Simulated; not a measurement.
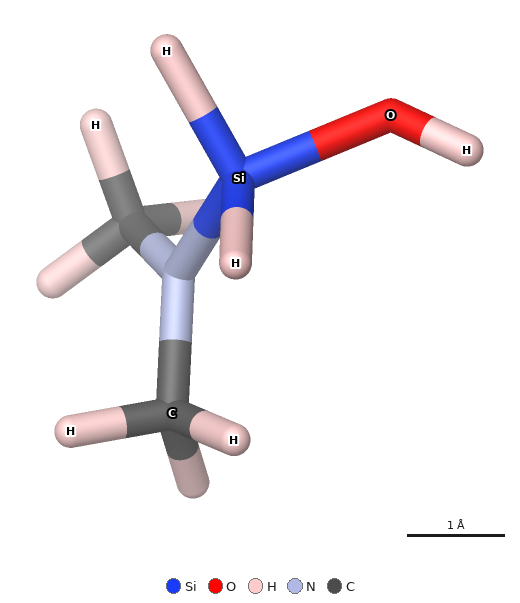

**Figure 1.** The starting structure (stick view, seen at a tilt).

Run report: C2H9NOSi, molecular dynamics (part 1 of 3)

- system: C2H9NOSi
- method: RKS PBE0-D4/6-31G

It belongs to a series of runs on one base structure; here: dynamics from the last frame of an earlier run.

### Log
```
Engine: dft, x86_64-unknown-linux-gnu
Functional definition: PBE0
  parameter a = 0.25
  parameter kappa = 0.804
  parameter beta = 0.06672455060314922
  exchange = (1 - a)*pbe_x(kappa = kappa, mu = beta*pi^2/3) + a*exact_x
  correlation = pbe_c(beta = beta)
968 factors; integrals over basis functions are off by at most 1.6e-4 eV
mean field evaluation 1: about -13614.6658 eV, gradient 6.3e1 eV
mean field evaluation 2: about -13604.3783 eV, gradient 9.4e1 eV
mean field evaluation 4: about -13622.7022 eV, gradient 3.2e0 eV
mean field evaluation 8: about -13622.7750 eV, gradient 1.4e-1 eV
mean field evaluation 16: about -13622.7751 eV, gradient 8.7e-5 eV
mean field -13622.77507196 eV, -500.6277500458 hartree, gradient 8.7e-5 eV, S^2 0.000000; 0 other end points of the search recorded, 0 dependent functions left out
the calculation of the forces begins
reference -13622.77509619 eV, -500.6277509365 hartree; 25, 25 occupied and 42, 42 virtual orbitals, 968 factors
md step     0: t =     0.00 fs  T =    50.0 K (target 50.0 K)  F+E_penalty+E_count = -13623.00787438 eV  E_kin = 0.077556 eV  conserved = -13622.93031838 eV  (25 SCF iters)
these checks for a lower state are left out or cut short: starts, cluster_reference, orbital_swaps, neighbouring_geometries, increment
968 factors; integrals over basis functions are off by at most 1.6e-4 eV
mean field -13622.76686807 eV, -500.6274485586 hartree, gradient 1.9e-5 eV, S^2 0.000000; 0 other end points of the search recorded, 0 dependent functions left out
the calculation of the forces begins
reference -13622.76689228 eV, -500.6274494484 hartree; 25, 25 occupied and 42, 42 virtual orbitals, 968 factors
md step     1: t =     0.50 fs  T =    44.8 K (target 50.0 K)  F+E_penalty+E_count = -13622.99966975 eV  E_kin = 0.069524 eV  conserved = -13622.93014599 eV  (22 SCF iters)
[... from here on the SCF iterations and repeated set-up lines of each step are left out, up to the last step ...]
md step     2: t =     1.00 fs  T =    44.2 K (target 50.0 K)  F+E_penalty+E_count = -13622.99857905 eV  E_kin = 0.068489 eV  conserved = -13622.93009062 eV  (24 SCF iters)
md step     3: t =     1.50 fs  T =    48.5 K (target 50.0 K)  F+E_penalty+E_count = -13623.00545465 eV  E_kin = 0.075266 eV  conserved = -13622.93018964 eV  (23 SCF iters)
md step     4: t =     2.00 fs  T =    57.0 K (target 50.0 K)  F+E_penalty+E_count = -13623.01875960 eV  E_kin = 0.088363 eV  conserved = -13622.93039844 eV  (23 SCF iters)
md step     5: t =     2.50 fs  T =    67.5 K (target 50.0 K)  F+E_penalty+E_count = -13623.03524170 eV  E_kin = 0.104627 eV  conserved = -13622.93061681 eV  (25 SCF iters)
md step     6: t =     3.00 fs  T =    77.8 K (target 50.0 K)  F+E_penalty+E_count = -13623.05145316 eV  E_kin = 0.120700 eV  conserved = -13622.93075416 eV  (25 SCF iters)
md step     7: t =     3.50 fs  T =    86.6 K (target 50.0 K)  F+E_penalty+E_count = -13623.06515823 eV  E_kin = 0.134377 eV  conserved = -13622.93077697 eV  (24 SCF iters)
md step     8: t =     4.00 fs  T =    93.6 K (target 50.0 K)  F+E_penalty+E_count = -13623.07589900 eV  E_kin = 0.145174 eV  conserved = -13622.93070952 eV  (25 SCF iters)
md step     9: t =     4.50 fs  T =    99.3 K (target 50.0 K)  F+E_penalty+E_count = -13623.08467530 eV  E_kin = 0.154041 eV  conserved = -13622.93060123 eV  (25 SCF iters)
md step    10: t =     5.00 fs  T =   104.8 K (target 50.0 K)  F+E_penalty+E_count = -13623.09318411 eV  E_kin = 0.162625 eV  conserved = -13622.93049936 eV  (24 SCF iters)
md step    11: t =     5.50 fs  T =   111.2 K (target 50.0 K)  F+E_penalty+E_count = -13623.10305273 eV  E_kin = 0.172515 eV  conserved = -13622.93043940 eV  (25 SCF iters)
md step    12: t =     6.00 fs  T =   119.0 K (target 50.0 K)  F+E_penalty+E_count = -13623.11524527 eV  E_kin = 0.184650 eV  conserved = -13622.93044592 eV  (24 SCF iters)
md step    13: t =     6.50 fs  T =   128.2 K (target 50.0 K)  F+E_penalty+E_count = -13623.12965499 eV  E_kin = 0.198906 eV  conserved = -13622.93053115 eV  (25 SCF iters)
md step    14: t =     7.00 fs  T =   137.9 K (target 50.0 K)  F+E_penalty+E_count = -13623.14493536 eV  E_kin = 0.213947 eV  conserved = -13622.93068138 eV  (25 SCF iters)
md step    15: t =     7.50 fs  T =   146.7 K (target 50.0 K)  F+E_penalty+E_count = -13623.15875621 eV  E_kin = 0.227487 eV  conserved = -13622.93084669 eV  (30 SCF iters)
md step    16: t =     8.00 fs  T =   152.9 K (target 50.0 K)  F+E_penalty+E_count = -13623.16860825 eV  E_kin = 0.237089 eV  conserved = -13622.93095252 eV  (31 SCF iters)
md step    17: t =     8.50 fs  T =   155.5 K (target 50.0 K)  F+E_penalty+E_count = -13623.17293988 eV  E_kin = 0.241260 eV  conserved = -13622.93094084 eV  (30 SCF iters)
md step    18: t =     9.00 fs  T =   154.9 K (target 50.0 K)  F+E_penalty+E_count = -13623.17200666 eV  E_kin = 0.240254 eV  conserved = -13622.93081445 eV  (30 SCF iters)
md step    19: t =     9.50 fs  T =   152.1 K (target 50.0 K)  F+E_penalty+E_count = -13623.16779367 eV  E_kin = 0.235989 eV  conserved = -13622.93064477 eV  (26 SCF iters)
md step    20: t =    10.00 fs  T =   148.9 K (target 50.0 K)  F+E_penalty+E_count = -13623.16293235 eV  E_kin = 0.231007 eV  conserved = -13622.93052397 eV  (25 SCF iters)
md step    21: t =    10.50 fs  T =   146.4 K (target 50.0 K)  F+E_penalty+E_count = -13623.15931548 eV  E_kin = 0.227153 eV  conserved = -13622.93050133 eV  (24 SCF iters)
md step    22: t =    11.00 fs  T =   145.0 K (target 50.0 K)  F+E_penalty+E_count = -13623.15735123 eV  E_kin = 0.224855 eV  conserved = -13622.93055687 eV  (24 SCF iters)
md step    23: t =    11.50 fs  T =   144.0 K (target 50.0 K)  F+E_penalty+E_count = -13623.15624153 eV  E_kin = 0.223373 eV  conserved = -13622.93063187 eV  (25 SCF iters)
md step    24: t =    12.00 fs  T =   142.9 K (target 50.0 K)  F+E_penalty+E_count = -13623.15486737 eV  E_kin = 0.221641 eV  conserved = -13622.93067363 eV  (24 SCF iters)
md step    25: t =    12.50 fs  T =   141.2 K (target 50.0 K)  F+E_penalty+E_count = -13623.15259152 eV  E_kin = 0.219041 eV  conserved = -13622.93066355 eV  (24 SCF iters)
md step    26: t =    13.00 fs  T =   139.1 K (target 50.0 K)  F+E_penalty+E_count = -13623.14956276 eV  E_kin = 0.215712 eV  conserved = -13622.93061473 eV  (25 SCF iters)
md step    27: t =    13.50 fs  T =   136.9 K (target 50.0 K)  F+E_penalty+E_count = -13623.14652835 eV  E_kin = 0.212372 eV  conserved = -13622.93055679 eV  (25 SCF iters)
md step    28: t =    14.00 fs  T =   135.3 K (target 50.0 K)  F+E_penalty+E_count = -13623.14437666 eV  E_kin = 0.209880 eV  conserved = -13622.93052005 eV  (25 SCF iters)
md step    29: t =    14.50 fs  T =   134.6 K (target 50.0 K)  F+E_penalty+E_count = -13623.14366370 eV  E_kin = 0.208773 eV  conserved = -13622.93052252 eV  (25 SCF iters)
md step    30: t =    15.00 fs  T =   134.7 K (target 50.0 K)  F+E_penalty+E_count = -13623.14433978 eV  E_kin = 0.209003 eV  conserved = -13622.93056033 eV  (25 SCF iters)
md step    31: t =    15.50 fs  T =   135.4 K (target 50.0 K)  F+E_penalty+E_count = -13623.14582223 eV  E_kin = 0.210012 eV  conserved = -13622.93060590 eV  (24 SCF iters)
md step    32: t =    16.00 fs  T =   136.1 K (target 50.0 K)  F+E_penalty+E_count = -13623.14742774 eV  E_kin = 0.211156 eV  conserved = -13622.93061929 eV  (25 SCF iters)
md step    33: t =    16.50 fs  T =   136.9 K (target 50.0 K)  F+E_penalty+E_count = -13623.14898153 eV  E_kin = 0.212288 eV  conserved = -13622.93057105 eV  (32 SCF iters)
md step    34: t =    17.00 fs  T =   138.1 K (target 50.0 K)  F+E_penalty+E_count = -13623.15124877 eV  E_kin = 0.214168 eV  conserved = -13622.93046786 eV  (32 SCF iters)
md step    35: t =    17.50 fs  T =   140.7 K (target 50.0 K)  F+E_penalty+E_count = -13623.15580960 eV  E_kin = 0.218316 eV  conserved = -13622.93036231 eV  (24 SCF iters)
md step    36: t =    18.00 fs  T =   145.8 K (target 50.0 K)  F+E_penalty+E_count = -13623.16424306 eV  E_kin = 0.226227 eV  conserved = -13622.93033275 eV  (25 SCF iters)
md step    37: t =    18.50 fs  T =   153.6 K (target 50.0 K)  F+E_penalty+E_count = -13623.17695047 eV  E_kin = 0.238234 eV  conserved = -13622.93043307 eV  (24 SCF iters)
md step    38: t =    19.00 fs  T =   163.0 K (target 50.0 K)  F+E_penalty+E_count = -13623.19236990 eV  E_kin = 0.252782 eV  conserved = -13622.93064479 eV  (24 SCF iters)
md step    39: t =    19.50 fs  T =   172.0 K (target 50.0 K)  F+E_penalty+E_count = -13623.20727572 eV  E_kin = 0.266729 eV  conserved = -13622.93087553 eV  (24 SCF iters)
md step    40: t =    20.00 fs  T =   178.4 K (target 50.0 K)  F+E_penalty+E_count = -13623.21817882 eV  E_kin = 0.276702 eV  conserved = -13622.93101188 eV  (27 SCF iters)
md step    41: t =    20.50 fs  T =   181.0 K (target 50.0 K)  F+E_penalty+E_count = -13623.22303953 eV  E_kin = 0.280735 eV  conserved = -13622.93098816 eV  (31 SCF iters)
md step    42: t =    21.00 fs  T =   180.0 K (target 50.2 K)  F+E_penalty+E_count = -13623.22227099 eV  E_kin = 0.279245 eV  conserved = -13622.93081908 eV  (32 SCF iters)
md step    43: t =    21.50 fs  T =   177.2 K (target 50.6 K)  F+E_penalty+E_count = -13623.21852356 eV  E_kin = 0.274815 eV  conserved = -13622.93058404 eV  (24 SCF iters)
md step    44: t =    22.00 fs  T =   174.7 K (target 51.0 K)  F+E_penalty+E_count = -13623.21548217 eV  E_kin = 0.271041 eV  conserved = -13622.93038009 eV  (24 SCF iters)
md step    45: t =    22.50 fs  T =   174.7 K (target 51.4 K)  F+E_penalty+E_count = -13623.21635665 eV  E_kin = 0.271050 eV  conserved = -13622.93028142 eV  (24 SCF iters)
md step    46: t =    23.00 fs  T =   178.2 K (target 51.8 K)  F+E_penalty+E_count = -13623.22270823 eV  E_kin = 0.276359 eV  conserved = -13622.93031832 eV  (24 SCF iters)
md step    47: t =    23.50 fs  T =   184.6 K (target 52.2 K)  F+E_penalty+E_count = -13623.23396260 eV  E_kin = 0.286388 eV  conserved = -13622.93047503 eV  (24 SCF iters)
md step    48: t =    24.00 fs  T =   192.6 K (target 52.6 K)  F+E_penalty+E_count = -13623.24764859 eV  E_kin = 0.298701 eV  conserved = -13622.93070130 eV  (25 SCF iters)
md step    49: t =    24.50 fs  T =   199.7 K (target 53.0 K)  F+E_penalty+E_count = -13623.26019977 eV  E_kin = 0.309793 eV  conserved = -13622.93092725 eV  (31 SCF iters)
md step    50: t =    25.00 fs  T =   203.9 K (target 53.4 K)  F+E_penalty+E_count = -13623.26808049 eV  E_kin = 0.316211 eV  conserved = -13622.93107973 eV  (31 SCF iters)
md step    51: t =    25.50 fs  T =   203.5 K (target 53.8 K)  F+E_penalty+E_count = -13623.26895733 eV  E_kin = 0.315701 eV  conserved = -13622.93110081 eV  (32 SCF iters)
md step    52: t =    26.00 fs  T =   198.6 K (target 54.2 K)  F+E_penalty+E_count = -13623.26258583 eV  E_kin = 0.308066 eV  conserved = -13622.93097463 eV  (30 SCF iters)
md step    53: t =    26.50 fs  T =   190.4 K (target 54.6 K)  F+E_penalty+E_count = -13623.25102704 eV  E_kin = 0.295356 eV  conserved = -13622.93074329 eV  (30 SCF iters)
md step    54: t =    27.00 fs  T =   181.3 K (target 55.0 K)  F+E_penalty+E_count = -13623.23795491 eV  E_kin = 0.281173 eV  conserved = -13622.93049902 eV  (24 SCF iters)
md step    55: t =    27.50 fs  T =   173.6 K (target 55.4 K)  F+E_penalty+E_count = -13623.22721426 eV  E_kin = 0.269266 eV  conserved = -13622.93034218 eV  (24 SCF iters)
md step    56: t =    28.00 fs  T =   168.9 K (target 55.8 K)  F+E_penalty+E_count = -13623.22128353 eV  E_kin = 0.262046 eV  conserved = -13622.93032742 eV  (24 SCF iters)
md step    57: t =    28.50 fs  T =   167.5 K (target 56.2 K)  F+E_penalty+E_count = -13623.22044161 eV  E_kin = 0.259789 eV  conserved = -13622.93043838 eV  (25 SCF iters)
md step    58: t =    29.00 fs  T =   168.2 K (target 56.6 K)  F+E_penalty+E_count = -13623.22301394 eV  E_kin = 0.260868 eV  conserved = -13622.93060669 eV  (24 SCF iters)
md step    59: t =    29.50 fs  T =   169.4 K (target 57.0 K)  F+E_penalty+E_count = -13623.22642257 eV  E_kin = 0.262774 eV  conserved = -13622.93075361 eV  (25 SCF iters)
md step    60: t =    30.00 fs  T =   169.8 K (target 57.4 K)  F+E_penalty+E_count = -13623.22841397 eV  E_kin = 0.263311 eV  conserved = -13622.93082349 eV  (24 SCF iters)
md step    61: t =    30.50 fs  T =   168.6 K (target 57.8 K)  F+E_penalty+E_count = -13623.22793450 eV  E_kin = 0.261454 eV  conserved = -13622.93079860 eV  (26 SCF iters)
md step    62: t =    31.00 fs  T =   166.1 K (target 58.2 K)  F+E_penalty+E_count = -13623.22541533 eV  E_kin = 0.257629 eV  conserved = -13622.93069696 eV  (24 SCF iters)
md step    63: t =    31.50 fs  T =   163.4 K (target 58.6 K)  F+E_penalty+E_count = -13623.22248445 eV  E_kin = 0.253427 eV  conserved = -13622.93056258 eV  (24 SCF iters)
md step    64: t =    32.00 fs  T =   161.8 K (target 59.0 K)  F+E_penalty+E_count = -13623.22126827 eV  E_kin = 0.250919 eV  conserved = -13622.93045003 eV  (24 SCF iters)
md step    65: t =    32.50 fs  T =   162.3 K (target 59.4 K)  F+E_penalty+E_count = -13623.22353761 eV  E_kin = 0.251816 eV  conserved = -13622.93040516 eV  (24 SCF iters)
md step    66: t =    33.00 fs  T =   165.6 K (target 59.8 K)  F+E_penalty+E_count = -13623.23000253 eV  E_kin = 0.256789 eV  conserved = -13622.93044677 eV  (24 SCF iters)
md step    67: t =    33.50 fs  T =   171.0 K (target 60.2 K)  F+E_penalty+E_count = -13623.24003508 eV  E_kin = 0.265206 eV  conserved = -13622.93055803 eV  (31 SCF iters)
md step    68: t =    34.00 fs  T =   177.6 K (target 60.6 K)  F+E_penalty+E_count = -13623.25195005 eV  E_kin = 0.275411 eV  conserved = -13622.93069146 eV  (30 SCF iters)
md step    69: t =    34.50 fs  T =   184.0 K (target 61.0 K)  F+E_penalty+E_count = -13623.26373115 eV  E_kin = 0.285434 eV  conserved = -13622.93079493 eV  (31 SCF iters)
md step    70: t =    35.00 fs  T =   189.4 K (target 61.4 K)  F+E_penalty+E_count = -13623.27381547 eV  E_kin = 0.293741 eV  conserved = -13622.93084267 eV  (30 SCF iters)
md step    71: t =    35.50 fs  T =   193.1 K (target 61.8 K)  F+E_penalty+E_count = -13623.28146744 eV  E_kin = 0.299591 eV  conserved = -13622.93085255 eV  (31 SCF iters)
md step    72: t =    36.00 fs  T =   195.2 K (target 62.2 K)  F+E_penalty+E_count = -13623.28651521 eV  E_kin = 0.302783 eV  conserved = -13622.93086715 eV  (30 SCF iters)
md step    73: t =    36.50 fs  T =   195.4 K (target 62.6 K)  F+E_penalty+E_count = -13623.28873766 eV  E_kin = 0.303089 eV  conserved = -13622.93090992 eV  (24 SCF iters)
md step    74: t =    37.00 fs  T =   193.4 K (target 63.0 K)  F+E_penalty+E_count = -13623.28753647 eV  E_kin = 0.299956 eV  conserved = -13622.93095736 eV  (24 SCF iters)
md step    75: t =    37.50 fs  T =   188.8 K (target 63.4 K)  F+E_penalty+E_count = -13623.28228796 eV  E_kin = 0.292837 eV  conserved = -13622.93095754 eV  (24 SCF iters)
md step    76: t =    38.00 fs  T =   181.7 K (target 63.8 K)  F+E_penalty+E_count = -13623.27310259 eV  E_kin = 0.281904 eV  conserved = -13622.93087724 eV  (24 SCF iters)
md step    77: t =    38.50 fs  T =   173.1 K (target 64.2 K)  F+E_penalty+E_count = -13623.26129940 eV  E_kin = 0.268479 eV  conserved = -13622.93073501 eV  (22 SCF iters)
md step    78: t =    39.00 fs  T =   164.2 K (target 64.6 K)  F+E_penalty+E_count = -13623.24912551 eV  E_kin = 0.254764 eV  conserved = -13622.93059011 eV  (24 SCF iters)
md step    79: t =    39.50 fs  T =   156.6 K (target 65.0 K)  F+E_penalty+E_count = -13623.23886022 eV  E_kin = 0.242973 eV  conserved = -13622.93050614 eV  (24 SCF iters)
md step    80: t =    40.00 fs  T =   151.1 K (target 65.4 K)  F+E_penalty+E_count = -13623.23184570 eV  E_kin = 0.234400 eV  conserved = -13622.93051647 eV  (25 SCF iters)
md step    81: t =    40.50 fs  T =   147.6 K (target 65.8 K)  F+E_penalty+E_count = -13623.22796306 eV  E_kin = 0.228917 eV  conserved = -13622.93061295 eV  (25 SCF iters)
md step    82: t =    41.00 fs  T =   145.1 K (target 66.2 K)  F+E_penalty+E_count = -13623.22575316 eV  E_kin = 0.225092 eV  conserved = -13622.93075322 eV  (27 SCF iters)
md step    83: t =    41.50 fs  T =   142.4 K (target 66.6 K)  F+E_penalty+E_count = -13623.22307299 eV  E_kin = 0.220838 eV  conserved = -13622.93087941 eV  (31 SCF iters)
```

The PBE0-D4/6-31G dynamics run behind this (14 atoms in its input) took 10 min on one thread of AMD EPYC 7R43 (Zen 3), with a peak memory of 0.17 GiB. Launch command: `dft run input.yaml --threads 1 --pin off --max-ram 2048MiB --backend cpu --events-out ev --progress --plain --runs-dir out`. The host was shared, so the time is rough. The program was a development build.
